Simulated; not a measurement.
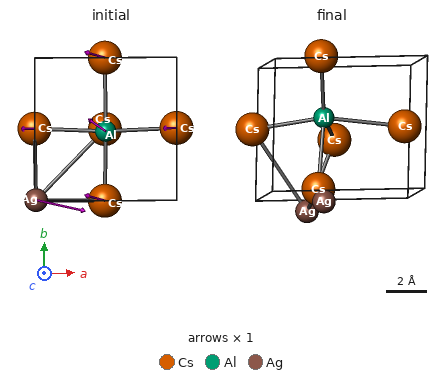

The structure of crystalline Cs$_{3}$AlAg (built on the cubic perovskite type) (coarse preliminary run) before (left) and after (right) a relaxation, at one scale. The purple arrows give the displacements (the part carried along by the change of the cell is left out), at their true length.

The picture is a ball-and-stick view of the cell of the calculation, reduced to other axes, seen along the c axis. Lengths and directions refer to the drawn axes.

Computed with DFT PBE, scalar-relativistic, plane waves, PAW.

Input
```yaml
crystal:
  lattice:
    - [7.3056999984, 0.1214271837, 0.0150748894]
    - [0.1214271837, 7.207655712, 0.0195464541]
    - [0.0150748894, 0.0195464541, 7.1547702431]
  atoms:
    - { symbol: Cs, position: [-0.0100699644, 0.4985734098, 0.5048494662] }
    - { symbol: Cs, position: [0.5075512507, -3.5407e-06, 0.5048968615] }
    - { symbol: Cs, position: [0.5066532755, 0.4938403897, 0.000946472] }
    - { symbol: Al, position: [0.4952394275, 0.5142659908, 0.4996847598] }
    - { symbol: Ag, position: [0.0006260108, -0.0066762496, -0.0103775596] }
basis:
  ecutwfc: 420
kpoints:
  mp_grid: { grid: [4, 4, 4] }
hamiltonian:
  xc: pbe
scf:
  occupations: { method: gaussian, width: 0.1 }
output:
  forces: true
  stress: true
  eigenvalues: true
relax:
  adjacent_minimum: "off"
  f_tol: 0.015
  max_steps: 120
  cell: { stress_tol: 0.15 }
```

Command:
```bash
dft run input.yaml --threads 1 --pin off --max-ram 2560MiB --backend cpu --events-out ev --progress --plain --runs-dir out
```

> Describe what moved and what it gained.

The run was cut off at its time limit before the relaxation converged, so the last structure is only a point on the way. The largest move relative to the cell is that of Ag5, 3.08 Å along [3 −1 2]. By element the largest moves are Ag 3.08 Å, Cs 1.49 Å, Al 1.33 Å. The volume changes by +2.1 %, with a 7.155 → 7.718 Å (+7.9 %), b 7.209 → 6.728 Å (−6.7 %), c 7.307 → 7.711 Å (+5.5 %), α 88.1° → 79.9°, β 89.8° → 77.2°, γ 89.7° → 86.9°. Among the contacts that change: Cs2–Ag5 5.239 → 9.482 Å, Al4–Ag5 6.250 → 2.547 Å, Cs3–Ag5 5.253 → 8.752 Å, Cs3–Ag5 (another image) 5.074 → 8.316 Å. New bonds form, among them: Al4–Ag5 (6.25 → 2.55 Å). Among the angles between lasting bonds that change: Cs1–Al4–Cs2 88.7° → 139.0°, Al4–Cs2–Al4 176.9° → 130.0°, Cs2–Al4–Cs2 176.9° → 130.0°. The space group stays P1 (No. 1). The energy falls by 179 meV per atom in 21 geometry steps. Largest force component: 0.17 eV/Å at the start, 0.13 eV/Å at the end. Pressure: −0.02 GPa at the start and −0.06 GPa at the end.

The PBE cell relaxation behind this (5 atoms in its input) was stopped at its time limit after 19 min of wall time on one thread of Arm Neoverse V1, with a peak memory of 0.73 GiB. The host was shared, so the time is rough. The program was a development build.
